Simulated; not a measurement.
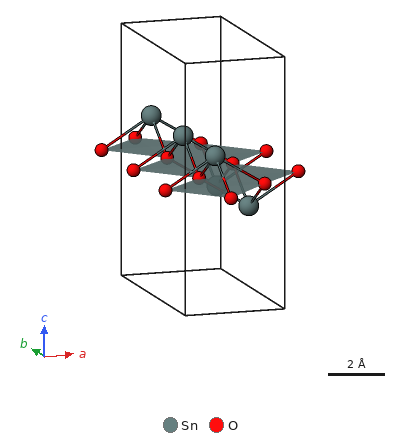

Fig. 1: The structure (polyhedral view of the 1 × 2 repeat of the cell, with the vacuum cut short, seen slightly off an axis; polyhedra are completed across the faces of the cell). An atom can appear more than once, as a periodic image.

# Run report: SnO, single-point calculation

- system: SnO (slab, 4 atoms in the cell)
- method: DFT, HSE06, plane waves, PAW (unnamed code)

The run did not end well. The geometry comes from this level: r2SCAN (a point of a series of strains). It belongs to a series of runs on one base structure; here: uniaxial_y strain -1.0%.

**Input**
```yaml
crystal:
  lattice:
    - [3.7919736522, 0.0, 0.0]
    - [0.0, 3.7161650286, 0.0]
    - [0.0, 0.0, 27.7045215992]
  atoms:
    - { symbol: Sn, position: [0.3, 0.0, 0.3853769547] }
    - { symbol: O, position: [0.3, 0.5, 0.3421827009] }
    - { symbol: Sn, position: [0.8, 0.5, 0.3004316752] }
    - { symbol: O, position: [-0.2, 0.0, 0.343625929] }
  periodic: [true, true, false]
kpoints:
  mp_grid: { grid: [6, 6, 1] }
  band_path:
    path:
      - [0.0, 0.0, 0.0]
      - [0.5, 0.0, 0.0]
      - [0.5, 0.5, 0.0]
      - [0.0, 0.5, 0.0]
      - [-0.114583, 0.260417, 0.0]
      - [0.380208, 0.390625, 0.0]
    npoints: 1
hamiltonian:
  xc: hse06
scf:
  occupations: { method: fixed }
  n_extra_bands: 5
output:
  forces: true
  stress: true
  eigenvalues: true
```

Hardware: 4 threads of Arm Neoverse V1, 24 GiB of memory available, shared host.

Command:
```bash
dft run input.yaml --threads 4 --pin off --max-ram 5529MiB --backend cpu --events-out ev --progress --plain --runs-dir out
```

**What the program printed**
```
Warning: output.stress: scf.convergence.dr2_threshold = 1e-7 eV (the SCF's general default) is looser than the 4e-10 eV advised for a printed stress (1e-10 eV for each atom of the cell: 4). What an SCF threshold leaves in a stress goes as its square root, and in the free energy as the threshold itself, and one threshold admits the most on a small cell: of the crystals measured, under no hybrid functional and no lock of the moments, on runs that ended without the residual-converged pass, on stresses that held no estimate of that error, the worst erred by over 100 MPa in a component at 1e-7 eV an atom and by under 5 at 1e-10. Set scf.convergence.dr2_threshold to 4e-10 eV or tighter. The threshold is an SCF's pass mark: one that does not reach it within its budget of iterations ends unconverged, or closes short of it on a stop that the run arms, and scf.convergence.dr2_threshold's page says what that costs each kind of run
Warning: output.stress: scf.exx.energy_threshold = 1e-6 eV is looser than the 4e-8 eV advised for a stress under a hybrid functional (1e-8 eV for each atom of the cell: 4). Every SCF of the exchange loop can meet its threshold on dr2 while the loop round them stops early: no threshold on dr2 bounds what that leaves in the stress. Set scf.exx.energy_threshold to 4e-8 eV or tighter. The threshold is the loop's pass mark: a loop that does not reach it within its budget of cycles ends unconverged, and scf.exx.energy_threshold's page has the law
scf.n_extra_bands = 5 over 20 filled bands (N_el = 40.0): the run solves 25 bands
Engine: dft, aarch64-unknown-linux-gnu
Pseudopotentials: kind: paw
Pseudopotential: Sn, paw, valence charge 14, recommended cutoff 420 eV (normal), Sn.paw
Pseudopotential: O, paw, valence charge 6, recommended cutoff 420 eV (normal), O.paw
Functional definition: HSE06
  parameter a = 0.25
  parameter omega = 0.11/bohr
  exchange = pbe_x - a*pbe_x_sr(omega) + a*exact_x_sr(omega)
  correlation = pbe_c
davidson cushion auto → on  (no smearing: the cushion is to keep the highest requested band from converging to the state above it; pin scf.eigensolver.cushion to override)
Crystal: 4 atoms, lattice volume = 390.401 Å³
Basis set: ecut = 420 eV, 7597 PW (Γ), exchange–correlation on 54×50×384 points (8 copies of the dense FFT grid, shifted against one another)
Bands: 25, of which v1, the nominal top of the filled ones, is band 20 counted from 1 (19 counted from 0)
Symmetry: 8 space group operations
Space group: Pmmn (ITA 59), of the structure as read, at distance tolerance 7.3e-5 Å
k-points: 16 of 36
Non-local potential: Sn, projectors of the file, l = 0: 2, l = 1: 2, l = 2: 2, l = 3: 2
Non-local potential: O, projectors of the file, l = 0: 2, l = 1: 2, l = 2: 1
PAW form: soft (Blöchl's): semilocal exchange-correlation on the pseudo side does not see the compensation charge
PAW frozen core: Sn, regenerated for the run's functional, and the local potential with it (the file was generated under x = pbe(κ = 0.804, μ = 0.2195149727645171), c = pbe(β = 0.06672455060314922))
PAW frozen core: O, regenerated for the run's functional, and the local potential with it (the file was generated under x = pbe(κ = 0.804, μ = 0.2195149727645171), c = pbe(β = 0.06672455060314922))
PAW one-centre angular grid: Sn, 590 points (default); XC on 64 Gauss nodes
PAW one-centre angular grid: O, 110 points (default); XC on 96 Gauss nodes
Initial density: superposition of atomic densities (neutral atoms: chi_scale 0, normalization atom), corrected by the library's trained network
Initial wavefunctions: pseudopotential atomic-orbital guess
Functional: x = pbe(κ = 0.804, μ = 0.2195149727645171), c = pbe(β = 0.06672455060314922), warm-up for x = pbe(κ = 0.804, μ = 0.2195149727645171) + 0.25 (exact − pbe) at short range (hse, ω = 0.20786987370883472 Å⁻¹), c = pbe(β = 0.06672455060314922); HSE06 as pw.x's `hse` composes it (authors' and Libxc's form: `xc: wpbeh`)
SCF iter   1: F=—  HF=-13183.203796 eV  |F-HF|=—  |Δ(HF+E_count)|=         —  Δρ=1.52e-3  dr2=1.48e-2  ethr=1.77e-3  ⟨swp⟩=12.4  Hψ=2048  notcnv=1
preconditioner: auto → none  [insulator: Δε(μ)=3.133 eV  Ē_g=18.091 eV  n_scr=44 (ndim 8)  ℏωp=11.9 eV  f_vac=0.768]
SCF iter   2: F=—  HF=-13183.211278 eV  |F-HF|=—  |Δ(HF+E_count)|=   7.48e-3  Δρ=1.76e-3  dr2=1.58e-2  ethr=3.70e-5  ⟨swp⟩=7.1  Hψ=1543  notcnv=0  defer=7
iter 3 solved again at ethr=1.83e-6 eV; its pass at ethr=3.70e-5 eV (dr2=7.33e-4 eV) is discarded
SCF iter   3: F=-13183.210093 eV  HF=-13183.209014 eV  |F-HF|=1.08e-3  |Δ(HF+E_count)|=   2.26e-3  Δρ=4.44e-4  dr2=7.65e-4  ethr=1.83e-6  ⟨swp⟩=4.9  Hψ=2187  notcnv=0  defer=2
SCF 1 stopped early in 3 iterations: F = -13183.210093 eV  dr2 = 7.65e-4
  greatest PAW one-centre occupation: 0.993 electrons in one spin orbital (limit 2), on the Sn atom at site 2 (counted from 0), in its partial waves of l = 2
Initial density: handed on by an earlier stage of this run
Initial wavefunctions: those handed on with the density
Functional: x = pbe(κ = 0.804, μ = 0.2195149727645171) + 0.25 (exact − pbe) at short range (hse, ω = 0.20786987370883472 Å⁻¹), c = pbe(β = 0.06672455060314922); HSE06 as pw.x's `hse` composes it (authors' and Libxc's form: `xc: wpbeh`)
Exchange kernel: α = 0.2500, screened, ω = 0.2079 Å⁻¹, Wigner–Seitz truncation, v(0) = 1046.6711 eV·Å³, q-mesh 6×6×1, nearest image of the exchange supercell L = 22.30 Å, pair-density grid 25×25×192, without the augmentation charges, whose exchange is taken in its separable form by FFT convolution over the k-point mesh (the finest that the files' search goes to), smooth part of the exact exchange by density-matrix convolution
Frozen-core exchange: fock
SCF iter   1: F=—  HF=-13190.774940 eV  |F-HF|=—  |Δ(HF+E_count)|=         —  Δρ=3.43e-3  dr2=4.08e-2  ethr=1.91e-5  ⟨swp⟩=11.9  Hψ=2159  notcnv=2
preconditioner: auto → none  [insulator: Δε(μ)=4.031 eV  Ē_g=20.417 eV  n_scr=44 (ndim 8)  ℏωp=11.9 eV  f_vac=0.765]
SCF iter   2: F=—  HF=-13190.766209 eV  |F-HF|=—  |Δ(HF+E_count)|=   8.73e-3  Δρ=2.43e-3  dr2=1.63e-2  ethr=1.91e-5  ⟨swp⟩=5.5  Hψ=1423  notcnv=0  defer=2
SCF iter   3: F=—  HF=-13190.763857 eV  |F-HF|=—  |Δ(HF+E_count)|=   2.35e-3  Δρ=8.54e-4  dr2=6.20e-3  ethr=1.91e-5  ⟨swp⟩=5.2  Hψ=1294  notcnv=0  defer=2
SCF iter   4: F=—  HF=-13190.778321 eV  |F-HF|=—  |Δ(HF+E_count)|=   1.45e-2  Δρ=5.65e-4  dr2=1.37e-3  ethr=1.00e-5  ⟨swp⟩=5.2  Hψ=1364  notcnv=0  defer=8
SCF iter   5: F=—  HF=-13190.777983 eV  |F-HF|=—  |Δ(HF+E_count)|=   3.38e-4  Δρ=5.71e-5  dr2=4.50e-5  ethr=3.05e-6  ⟨swp⟩=4.8  Hψ=1122  notcnv=0  defer=24
SCF iter   6: F=—  HF=-13190.778340 eV  |F-HF|=—  |Δ(HF+E_count)|=   3.57e-4  Δρ=1.40e-4  dr2=7.97e-5  ethr=1.29e-8  ⟨swp⟩=8.2  Hψ=1983  notcnv=0  defer=21
SCF iter   7: F=-13190.778327 eV  HF=-13190.778320 eV  |F-HF|=6.91e-6  |Δ(HF+E_count)|=   1.95e-5  Δρ=1.81e-5  dr2=1.57e-6  ethr=1.29e-8  ⟨swp⟩=5.6  Hψ=1635  notcnv=0  defer=6
SCF 2 stopped early in 7 iterations: F = -13190.778327 eV  dr2 = 1.57e-6
  Residual-converged pass: ⟨swp⟩=4.8  Hψ=1231  notcnv=0  max |occ|·‖R‖ = 6.5e-6 eV (tolerance 6.7e-6 eV)  dr2=1.57e-6  dr2_onsite=1.92e-7  max |Δocc| = 0.0e0
  greatest PAW one-centre occupation: 0.994 electrons in one spin orbital (limit 2), on the Sn atom at site 2 (counted from 0), in its partial waves of l = 2
hybrid outer 1: dexx = +1.705e-2 eV, tail = 1.24e-4 eV
Exchange kernel: α = 0.2500, screened, ω = 0.2079 Å⁻¹, Wigner–Seitz truncation, v(0) = 1046.6711 eV·Å³, q-mesh 6×6×1, nearest image of the exchange supercell L = 22.30 Å, pair-density grid 25×25×192, without the augmentation charges, whose exchange is taken in its separable form by FFT convolution over the k-point mesh (the finest that the files' search goes to), smooth part of the exact exchange by density-matrix convolution
Frozen-core exchange: fock
SCF iter   1: F=—  HF=-13190.777632 eV  |F-HF|=—  |Δ(HF+E_count)|=         —  Δρ=4.05e-5  dr2=9.23e-6  ethr=1.56e-6  ⟨swp⟩=5.8  Hψ=1033  notcnv=0
preconditioner: auto → none  [insulator: Δε(μ)=4.033 eV  Ē_g=20.411 eV  n_scr=44 (ndim 8)  ℏωp=11.9 eV  f_vac=0.764]
SCF iter   2: F=—  HF=-13190.777633 eV  |F-HF|=—  |Δ(HF+E_count)|=   1.05e-6  Δρ=9.94e-6  dr2=6.71e-7  ethr=1.76e-8  ⟨swp⟩=6.0  Hψ=1460  notcnv=0
SCF iter   3: F=—  HF=-13190.777635 eV  |F-HF|=—  |Δ(HF+E_count)|=   2.47e-6  Δρ=5.22e-6  dr2=8.38e-8  ethr=6.18e-10  ⟨swp⟩=6.3  Hψ=1678  notcnv=0  defer=7
SCF iter   4: F=—  HF=-13190.777635 eV  |F-HF|=—  |Δ(HF+E_count)|=   8.19e-9  Δρ=1.48e-6  dr2=3.19e-8  ethr=1.47e-10  ⟨swp⟩=5.9  Hψ=1276  notcnv=0  defer=25
SCF iter   5: F=—  HF=-13190.777636 eV  |F-HF|=—  |Δ(HF+E_count)|=   1.40e-7  Δρ=4.27e-7  dr2=2.68e-9  ethr=1.52e-11  ⟨swp⟩=5.8  Hψ=1536  notcnv=0  defer=21
SCF iter   6: F=-13190.777636 eV  HF=-13190.777636 eV  |F-HF|=2.80e-10  |Δ(HF+E_count)|=   9.95e-9  Δρ=2.58e-7  dr2=7.86e-10  ethr=1.00e-12  ⟨swp⟩=8.4  Hψ=1430  notcnv=0
SCF 3 converged in 6 iterations: F = -13190.777636 eV  dr2 = 7.86e-10
  Residual-converged pass: ⟨swp⟩=3.1  Hψ=973  notcnv=0  max |occ|·‖R‖ = 6.1e-7 eV (tolerance 6.3e-7 eV)  dr2=7.88e-10  dr2_onsite=2.64e-11  max |Δocc| = 0.0e0
hybrid outer 2: dexx = +2.184e-6 eV, tail = 6.25e-8 eV, Δε = 4.45e-3 eV (about 1.52e-4 eV left of the loop's levels), ΔF = 2.97e-2 eV/Å (tail 5.10e-3)
Exchange kernel: α = 0.2500, screened, ω = 0.2079 Å⁻¹, Wigner–Seitz truncation, v(0) = 1046.6711 eV·Å³, q-mesh 6×6×1, nearest image of the exchange supercell L = 22.30 Å, pair-density grid 25×25×192, without the augmentation charges, whose exchange is taken in its separable form by FFT convolution over the k-point mesh (the finest that the files' search goes to), smooth part of the exact exchange by density-matrix convolution
Frozen-core exchange: fock
SCF iter   1: F=—  HF=-13190.777635 eV  |F-HF|=—  |Δ(HF+E_count)|=         —  Δρ=8.25e-7  dr2=3.33e-9  ethr=7.82e-10  ⟨swp⟩=5.4  Hψ=1085  notcnv=0
preconditioner: auto → none  [insulator: Δε(μ)=4.034 eV  Ē_g=20.411 eV  n_scr=44 (ndim 8)  ℏωp=11.9 eV  f_vac=0.764]
SCF iter   2: F=-13190.777635 eV  HF=-13190.777635 eV  |F-HF|=8.55e-11  |Δ(HF+E_count)|=   3.81e-9  Δρ=2.71e-7  dr2=2.48e-10  ethr=4.74e-12  ⟨swp⟩=6.3  Hψ=1576  notcnv=0  defer=11
SCF 4 converged in 2 iterations: F = -13190.777635 eV  dr2 = 2.48e-10
  Residual-converged pass: ⟨swp⟩=3.1  Hψ=939  notcnv=0  max |occ|·‖R‖ = 4.5e-7 eV (tolerance 4.6e-7 eV)  dr2=2.47e-10  dr2_onsite=2.39e-11  max |Δocc| = 0.0e0
```

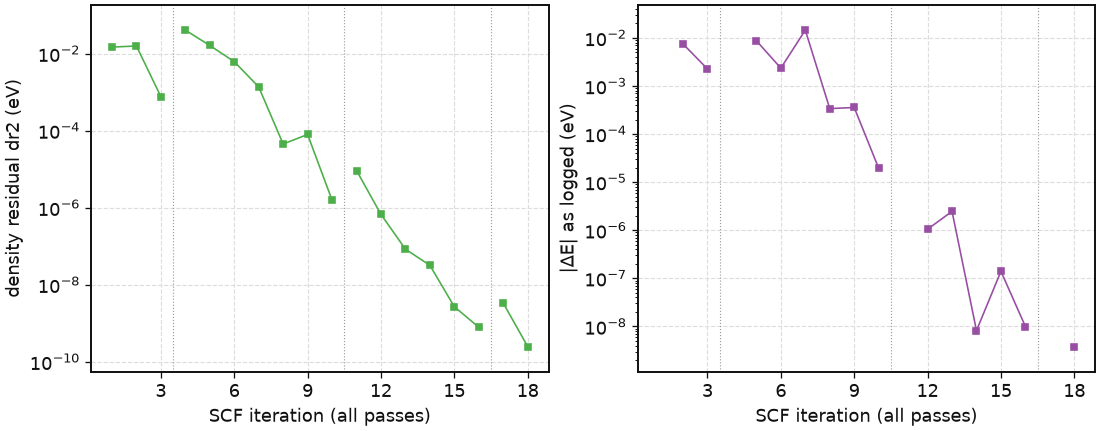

Fig. 2: Convergence of the self-consistent field: density residual dr2 and size of the energy change against the SCF iteration. The run starts with a semilocal functional; after that each stretch between dotted lines is one SCF of the hybrid functional between two exact rebuilds of the exchange operator by the outer loop. Early passes are stopped at a loose threshold. The passes take 3, 7, 6 and 2 iterations.

```
hybrid outer 3: dexx = +2.852e-9 eV, tail = 6.37e-10 eV, Δε = 5.15e-5 eV (about 5.65e-6 eV left of the loop's levels), ΔF = 1.55e-4 eV/Å (tail 2.09e-4)
NSCF: frozen V_eff on 6 k-points
```

**What the run reported**

| quantity | value |
| --- | --- |
| outcome | stopped at the time limit |
| wall time | 7.7 min (CPU time 29 min) |
| peak memory | 4.4 GiB |

**What went wrong**

The run was cut off by its time limit, so the output is incomplete. Warnings of the run: the exchange loop's threshold is looser than advised for the stress; the SCF threshold is looser than advised for the printed stress.
